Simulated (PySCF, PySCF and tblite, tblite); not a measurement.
# C₅H₁₀: conformers and averaged spectra, part 4 of 4

PySCF and tblite. Atoms count from 0.

## 23. The ensemble: properties at PBE0/pcSseg-1

Job settings and geometry (Å):

```
{"job": {"study": "conf", "smiles": "C=CCCC", "search": {"seed": 2752, "n_embed": 90, "ff_keep": 18, "window": 4.0, "nmax": 7, "temps": [200, 250, 298.15, 350, 400], "t_ref": 298.15, "order": 0.0005, "geom": true}, "level": {"nmr": {"xc": "PBE0", "basis": "pcSseg-1"}, "sp": {"xc": "PBE0", "basis": "def2-TZVP"}, "j": {"xc": "B3LYP", "basis": {"default": "pcSseg-1", "H": "pcJ-1"}, "nuclei": ["H", "F", "P", "Si", "B"], "top": 4}}, "kind": "conf"}, "charge": 0, "multiplicity": 1}
C      2.622903     0.113936    -0.590195
C      1.537457    -0.555986    -0.200246
C      0.290966     0.056817     0.354178
C     -0.951686    -0.242046    -0.484617
C     -2.224358     0.344698     0.104352
H      2.676009     1.205238    -0.516071
H      3.499268    -0.399618    -0.994312
H      1.529641    -1.649899    -0.297622
H      0.423053     1.147945     0.450215
H      0.123697    -0.326379     1.378439
H     -0.793940     0.145858    -1.505331
H     -1.060779    -1.335398    -0.592996
H     -3.101875     0.115380    -0.518892
H     -2.418790    -0.053485     1.113249
H     -2.155980     1.440929     0.191733
```

Output:

```text
conformer  sym    E(xTB)   E(DFT)   G(298.15 K)  weight  dipole/D
    1     C1      0.000    0.021    0.089   0.3317    0.426
    2     C1      0.075    0.000    0.000   0.3857    0.434
    3     C1      0.695    0.631    0.691   0.1201    0.441
    4     Cs      0.848    0.191    0.695   0.1194    0.442
    5     C1      1.508    1.073    1.299   0.0431    0.485

mean shielding (ppm) by class
class atoms           200 K      250 K   298.15 K      350 K      400 K
  0 C  0             61.909     61.981     62.045     62.107     62.162
  1 C  1               35.9     35.983     36.052     36.116     36.169
  2 C  2            144.335    144.478    144.598    144.711    144.805
  3 C  3            159.305    159.424    159.528    159.631    159.722
  4 C  4            168.989    169.053    169.104     169.15    169.187
  5 H  5             25.936     25.937     25.939      25.94     25.941
  6 H  6             26.003     26.001     25.998     25.996     25.994
  7 H  7              25.27     25.257     25.247     25.238     25.231
  8 H  8,9           29.303       29.3     29.298     29.296     29.294
  9 H  10,11         29.983     29.976     29.971     29.965     29.961
 10 H  12,13,14      30.305     30.303     30.302     30.301       30.3
```

Wall time 2.8 min (1 thread of Arm Neoverse V2, shared host). This counts the runs that the step sums up.

The search (ETKDG and KDG, MMFF94s, GFN2-xTB) embedded 90 structures, kept 5 distinct ones after the force field and 5 after xTB; 5 were carried on (window 4.0 kcal/mol at the search's own energies). Energies: PBE0/def2-TZVP with D3(BJ).

Conformer by conformer (298 K):

```csv
no.,group,mirror pair,ΔE xTB,ΔE DFT,ΔG,weight (%),μ (D),C0–C1–C2–C3 (°),C1–C2–C3–C4 (°),"A, B, C (GHz)"
1,C1,yes,0.00,0.02,0.09,33.2,0.43,-120,64,"9.12, 3.01, 2.56"
2,C1,yes,0.07,0.00,0.00,38.6,0.43,120,178,"18.33, 2.12, 2.09"
3,C1,yes,0.69,0.63,0.69,12.0,0.44,115,63,"11.54, 2.61, 2.39"
4,Cs,no,0.85,0.19,0.69,11.9,0.44,0,-180,"13.99, 2.51, 2.21"
5,C1,yes,1.51,1.07,1.30,4.3,0.48,-10,-72,"8.09, 3.41, 2.78"
```

Energies in kcal/mol. ΔG holds xTB vibrations and rotation, symmetry numbers and mirror pairs.

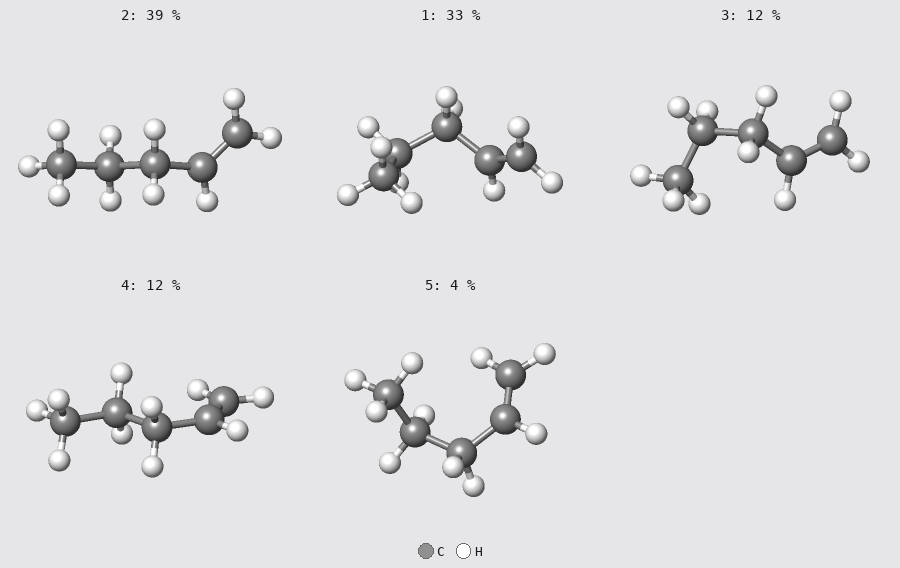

The conformers with their weights.

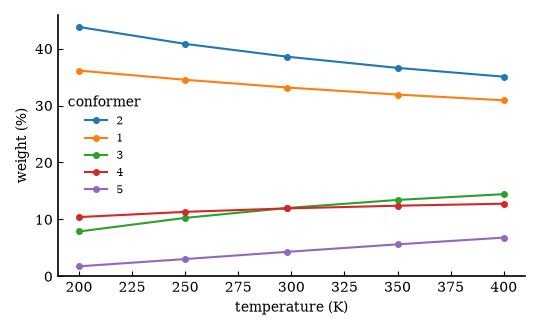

Weights against temperature.

Other ways of weighting, at the same temperature:

```
                                  scheme    2   1   3   4   5  mean μ (D)
                         DFT free energy   39  33  12  12   4        0.43
            DFT energy, symmetry counted   35  34  12  13   6        0.44
                        DFT energy alone   31  30  11  23   5        0.44
            xTB energy, symmetry counted   37  42  13   5   3        0.43
                         xTB free energy   40  40  13   5   2        0.43
                   lowest conformer only  100   0   0   0   0        0.43
                           equal weights   20  20  20  20  20        0.45
conformers found from three starts alone   54  46   0   0   0        0.43
```

Shifts against references run at the same level (¹³C TMS 184.4, ¹H TMS 31.27 ppm of shielding), by class of atoms, at 298 K:

```
        atoms                         environment  no. 2  no. 1  no. 3  average
           C1                           alkene CH  149.0  148.5  147.3    148.4
           C0                terminal =CH2 carbon  121.9  124.3  123.0    122.4
           C2                     allylic sp3 CH2   41.6   39.4   39.2     39.8
           C3                             sp3 CH2   27.1   24.0   26.9     24.9
           C4                       methyl carbon   16.5   14.3   14.0     15.3
           H7            hydrogen on an alkene CH   6.02   5.82   6.30     6.02
           H5  hydrogen on a terminal =CH2 carbon   5.34   5.36   5.34     5.33
           H6  hydrogen on a terminal =CH2 carbon   5.20   5.32   5.27     5.27
       H8, H9      hydrogen on an allylic sp3 CH2   1.88   2.06   2.01     1.97
     H10, H11              hydrogen on an sp3 CH2   1.21   1.32   1.35     1.30
H12, H13, H14         hydrogen on a methyl carbon   1.01   0.88   1.00     0.96
```

Couplings (Hz, B3LYP/pcSseg-1+pcJ-1; one pair named for each class), from conformers that hold 96 % of the weight:

| pair | bonds | no. 2 | no. 1 | no. 3 | average |
| --- | --- | --- | --- | --- | --- |
| H8–H9 | 2 | -14.6 | -15.0 | -14.7 | -15.7 |
| H10–H11 | 2 | -14.9 | -15.4 | -14.9 | -15.1 |
| H12–H13 | 2 | -14.2 | -14.2 | -14.3 | -14.2 |
| H5–H6 | 2 | 2.2 | 2.3 | 2.4 | 2.2 |
| H5–H7 | 3 | 17.5 | 17.5 | 17.5 | 17.6 |
| H6–H7 | 3 | 11.1 | 11.2 | 11.2 | 11.3 |
| H8–H11 | 3 | 14.6 | 3.1 | 3.6 | 9.2 |
| H10–H12 | 3 | 8.1 | 8.2 | 8.3 | 8.2 |
| H7–H8 | 3 | 8.2 | 8.2 | 8.7 | 7.8 |
| H8–H10 | 3 | 4.4 | 9.9 | 9.6 | 6.9 |
| H5–H8 | 4 | -1.8 | -1.8 | -1.6 | -2.0 |
| H6–H8 | 4 | -1.6 | -1.7 | -1.4 | -1.9 |

Effective distances for nuclear Overhauser effects, ⟨r⁻⁶⟩^(−1/6) over all pairs of two classes (Å): H5···H6 1.87; H6···H7 2.43; H8···H10 2.62; H10···H12 2.63; H7···H8 2.69; H5···H8 2.77; H7···H10 2.98; H8···H12 3.05.

## 24. Results

What follows sums up all 4 parts.

| quantity | value |
| --- | --- |
| conformers | 5; the first in weight is no. 2 (C1), 39 % at 298 K |
| root-mean-square dipole | 0.44 D |
| averaged ¹³C shifts (PBE0/pcSseg-1) | 148.4, 122.4, 39.8, 24.9, 15.3 ppm |
| averaged ¹H shifts (PBE0/pcSseg-1) | 6.02, 5.33, 5.27, 1.97, 1.30, 0.96 ppm |

What this shows: Conformer 2 leads with 39 % at 298 K, and its share goes from 44 % at 200 K to 35 % at 400 K. Among conformers over 5 %, C3 differs by 6.6 ppm, while the average moves by 0.4 ppm from 200 to 400 K. Among vicinal couplings, H8–H11 differs most between the conformers listed (14.6 for no. 2, 3.1 for no. 1, 3.6 for no. 3; average 9.2 Hz).
